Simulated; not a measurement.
Consider CuSe2 (1T sheet).

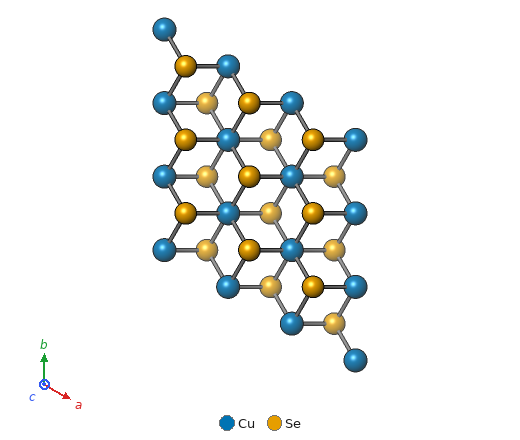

The structure (copper blue, selenium orange). 3×3×1 cells are drawn. Some periodic images of atoms are drawn too.

The cell holds 3 atoms: 1 Cu and 2 Se. Its edges and angles: a = 3.451 Å, b = 3.451 Å, c = 29.782 Å, α = 90.0°, β = 90.0°, γ = 120.0°. Vacuum lies along c.

```
Cu Se
1.0
    -2.44019    2.44019    0.00000
     0.00000   -2.44019    2.44019
    17.19467   17.19467   17.19467
Cu Se
1 2
Direct
  0.00000 0.00000 0.31883
  0.33333 0.66667 0.36741
  0.66667 0.33333 0.27026
```

The structure was relaxed with PBE. The structure was generated from a model, not taken from a measurement. The runs that relaxed it are not among those shown. The program's search for lower electronic states was switched off, so nothing shows that the state found is the lowest. PAW set soft_2, made with PBE.

A constrained-RPA run (non-magnetic PBE; Cu d + anion p, bands v10 to c1, 6×6×1 mesh, medium accuracy) builds 11 functions on bands 7.3 eV wide, with 19.0 electrons in the window. The bare on-site interaction is 27.4 eV and the bare J 0.95 eV.

Q: Estimate U, U′ and J.

On the Cu d shell, U = 9.80 eV (36 % of the bare value), U′ = 8.22 eV, J = 0.79 eV.

The parent state is non-magnetic and the interaction static (zero frequency); U depends on the window and the orbitals, so it belongs to this model alone. A window that holds the anion p bands defines a model with explicit ligands; its U belongs to that model and is not the U of DFT+U.

The run (SCF and constrained RPA, PBE, CuSe2, 3 atoms, k-mesh 12×12×1, cutoff 420 eV, screening k-mesh 6×6×1) took 8.6 min on 8 threads of Arm Neoverse V2, shared host.

[Paths, hosts, dates, memory and timing lines, banners, echoed tables and standing remarks are left out of the program output.]

[Logs are printed without paths, hosts, clocks, repeated set-up lines and the standing remarks that a program may print on its own settings, such as how far it seeks lower states.]

[Runs of the session that timed out or met a known fault of the program may be left out.]

[Hosts, paths, dates, database ids (printed as entryN), source tags and the programs' standing remarks are cut or masked in the printed files.]
